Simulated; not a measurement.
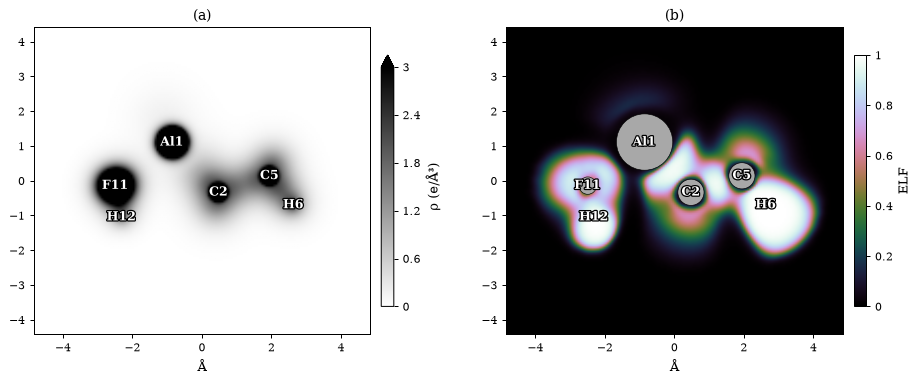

C2H6AlCl2F. (a) electron density; (b) ELF on the plane of atoms C2, C5 and H6. Grey discs cover the atomic cores in the ELF map.

Computed with RHF/6-31G*.

```xyz
12

Al   -0.0640   -0.1000    0.3362
C     0.0920    0.1290    2.2836
H    -0.8082   -0.2562    2.7665
H     0.9181   -0.4824    2.6530
C     0.3149    1.5828    2.7458
H     0.4005    1.6478    3.8265
H     1.2244    1.9986    2.3231
H    -0.5087    2.2245    2.4473
Cl    1.6729    0.0306   -0.8723
Cl   -1.9026    0.3417   -0.6239
F    -0.2428   -2.1537    0.4034
H    -0.2556   -2.5323    1.2460
```

Q: Read the bonding off the picture.

A:
- The section cuts through Al, C, H and F sites.
- C–C (1.54 Å): ρ at the midpoint is about 1.6 e/Å³; the ELF peaks at about 0.95 between the atoms, as expected for a shared electron pair.
- C–Al (1.97 Å): the density is about 0.78 e/Å³ at the midpoint; the ELF peaks at about 1 between the atoms (a polar covalent bond).
- Al–F (2.06 Å): ρ is about 0.27 e/Å³ halfway; the ELF peaks at about 0.90 in the valence shell of F, 0.6 Å from its nucleus, and is about 0.25 at the midpoint.
- F–H (0.92 Å): ρ at the midpoint is about 4.6 e/Å³; the ELF climbs to about 1 towards the hydrogen, as it does in any bond to H; a covalent bond by its length.
- C–H (1.09 Å): ρ is about 2 e/Å³ halfway; the ELF climbs to about 1 towards the hydrogen; an ordinary covalent bond to hydrogen.
- The ELF also peaks beside F11, away from the bonds: lone-pair regions.

The run behind this (12 atoms in its input) took 21 s on 2 threads of Arm Neoverse V2, with a peak memory of 0.27 GiB. The command was `dft run input.yaml --threads 2 --pin off --max-ram 3072MiB --backend cpu --events-out ev --progress --plain --runs-dir out`. The host was shared, and the program was a development build.
